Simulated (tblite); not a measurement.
# Relaxed scan of C$_{4}$H$_{5}$F$_{3}$O$_{2}$

System: C$_{4}$H$_{5}$F$_{3}$O$_{2}$ (4,4,4-trifluorobutyric acid).
Method: GFN2-xTB relaxed scan under a harmonic restraint, gas phase (tblite 0.8.0).

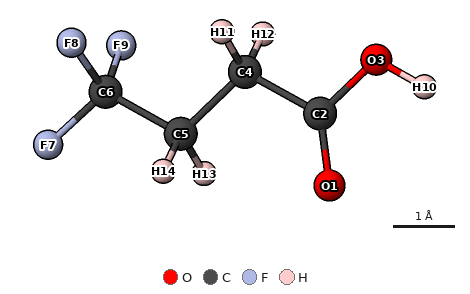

*The input geometry (ball-and-stick view, seen at a tilt; atoms are numbered from 1 in the order of the input).*

Bond lengths as drawn: C–C 1.51 to 1.53 Å, C–F 1.34 Å, C–H 1.09 Å, C–O 1.20 to 1.33 Å and H–O 0.97 Å.

## Summary

| quantity | value |
| --- | --- |
| outcome | converged |
| hardware | 1 CPU thread, shared host |
| wall time | 0.8 s |
| peak memory | 0.19 GiB |

## Input file
```
{"job": {"xc": "GFN2-xTB", "basis": "xTB", "coordinate": [["d", [9, 2], 1], ["d", [9, 0], -1]], "kind": "drive"}, "charge": 0, "multiplicity": 1}
O      2.096390    -1.183307    -0.223137
C      1.796793    -0.029531    -0.094230
O      2.685494     0.965980    -0.122078
C      0.394262     0.494718     0.118131
C     -0.617822    -0.646972     0.154415
C     -2.020273    -0.117908     0.366890
F     -2.931155    -1.099841     0.402089
F     -2.142950     0.559098     1.519699
F     -2.402267     0.723935    -0.606637
H      3.583251     0.623080    -0.258047
H      0.379780     1.059343     1.053259
H      0.165819     1.192847    -0.690479
H     -0.601427    -1.203721    -0.784040
H     -0.386574    -1.338193     0.966537
```

The first line tells a small driver script what to run in tblite; the rest is the geometry in Å.

Command:
```bash
OMP_NUM_THREADS=1 python <driver script> task.json out
```

## What the program printed
```
point  coordinate     E/eV
  0     -1.236     -910.80357
  1     -1.101     -910.73114
  2     -0.966     -910.61198
  3     -0.832     -910.44506
  4     -0.693     -910.22889
  5     -0.549     -909.97146
  6     -0.389     -909.68575
  7     -0.207     -909.42676
  8     -0.002     -909.31051
```

Hardware used: one thread of Arm Neoverse V1. The machine was shared with other jobs.
